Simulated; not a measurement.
# Layer-resolved density of states of alpha-In₂Se₃ ferroelectric layer monolayer

The density of states of alpha-In₂Se₃ ferroelectric layer monolayer, projected onto the atoms of each layer (PBE-D3(BJ), 42 × 42 k-points in the plane). Symbols along the top name the layers, the dashed line is the valence edge. The brightest or darkest 1 % of values share one colour.

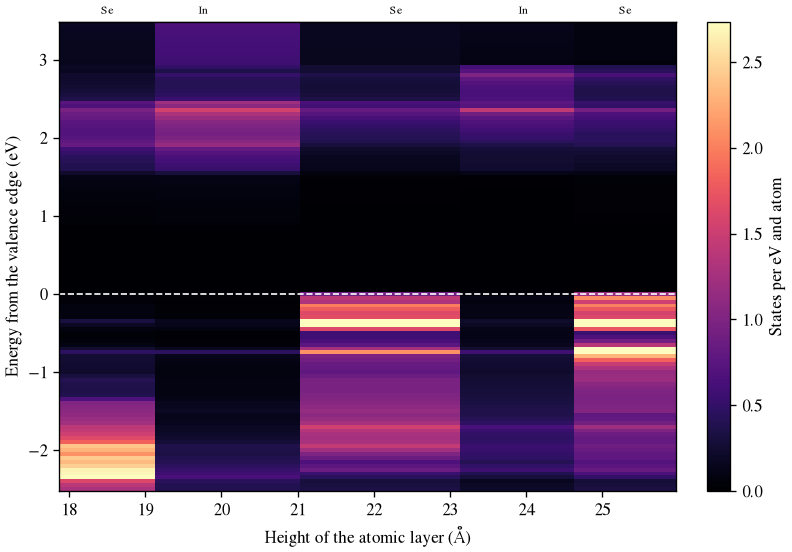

On this mesh of k-points the gap is 0.85 eV, and no layer has states in it. In the top 1 eV of the valence band the Se layer at 25.3 Å has the most states per atom (2.06 per eV), in the lowest 1 eV of the conduction band the In layer at 19.8 Å (0.20). Spin–orbit coupling is left out. Whether such a sheet can be made isn't tested here.

Unless a measurement is named, the values are calculated.

The run (SCF, bands and DOS, PBE-D3(BJ), In2Se3, 5 atoms, k-mesh 42×42×1, cutoff 420 eV) took 3.1 min on 4 threads of Intel Xeon Platinum 8375C at 2.90GHz (Ice Lake), shared host.
